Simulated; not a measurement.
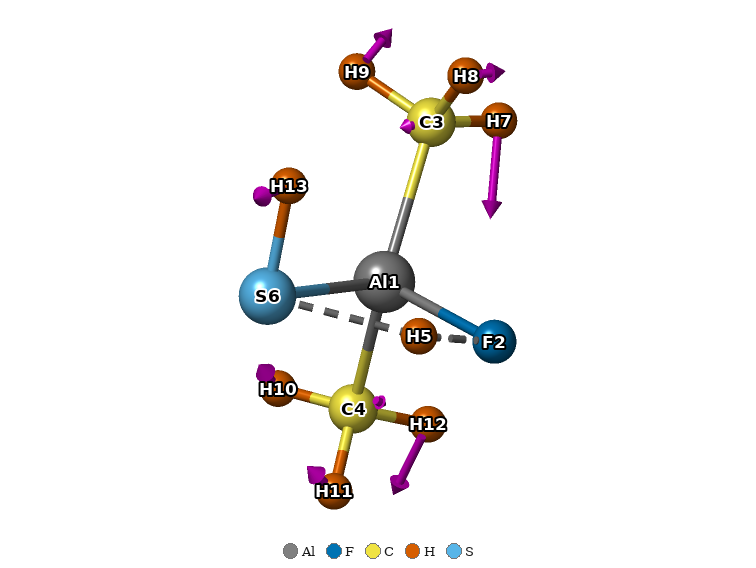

The arrows show one normal mode. Broken sticks mark bonds that form or break. Harmonic vibrations computed with RKS PBE0-D4/def2-TZVP at a stationary point of the same level. It is a saddle point of order 1.

**Estimate its harmonic wavenumber.**

633 cm⁻¹; it is mode 14 of 33 counted from the lowest.

Time and hardware: the PBE0-D4/def2-TZVP vibrational analysis behind this (13 atoms in its input) took 2.2 min (wall time) on 8 threads of Arm Neoverse V1. The host was shared with other jobs. The program was a development build.
